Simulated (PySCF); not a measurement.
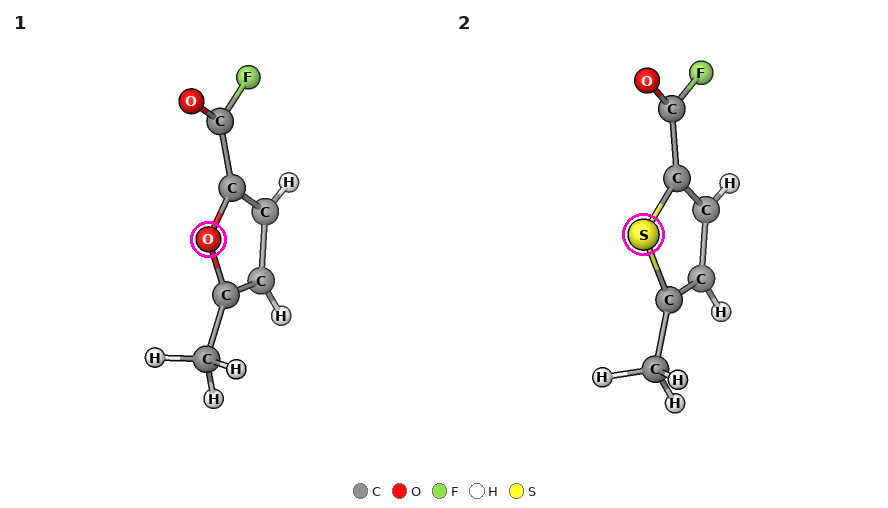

2 molecules with one skeleton, seen from the same side and at one scale; the atom that differs is circled. Each species is neutral and a spin singlet. Computed geometries: GFN2-xTB optimisations, one conformation each. Properties computed with PySCF 2.14.0.

One atom differs, called X below: O in panel 1, S in panel 2. Their formulas are C6H5FO2 (`Cc1ccc(C(=O)F)o1`), C6H5FOS (`Cc1ccc(C(=O)F)s1`).

**In which is the Hirshfeld charge of X higher (PBE0/pcSseg-1)?**

In panel 2 (X = S).

**In which is the angle C–X–C larger (GFN2-xTB)?**

In panel 1 (X = O).

Give the values. With GFN2-xTB: mean length of X–C (Å), angle C–X–C (°). With PBE0/pcSseg-1: dipole moment (D), HOMO energy (Kohn–Sham orbital) (eV), HOMO–LUMO gap (eV), Hirshfeld charge of X (e), mean GIAO shielding of the 2 C atoms bonded to X (ppm).

| quantity | 1 (O) | 2 (S) | 2 − 1 |
| --- | --- | --- | --- |
| mean length of X–C (Å) | 1.346 | 1.731 | +0.385 |
| angle C–X–C (°) | 107.6 | 91.0 | −16.6 |
| dipole moment (D) | 5.26 | 5.27 | +0.01 |
| HOMO energy (Kohn–Sham orbital) (eV) | −7.29 | −7.45 | −0.16 |
| HOMO–LUMO gap (eV) | 5.55 | 5.37 | −0.18 |
| Hirshfeld charge of X (e) | −0.04 | 0.14 | +0.18 |
| mean GIAO shielding of the 2 C atoms bonded to X (ppm) | 30.6 | 35.3 | +4.7 |

Cost: of two timed runs behind this (PBE0/pcSseg-1 NMR shielding; inputs of 14 atoms), the shorter took 33 s of wall time and the longer 68 s, on one thread of Arm Neoverse V1 (where recorded). Some hosts were shared, so the times are rough.
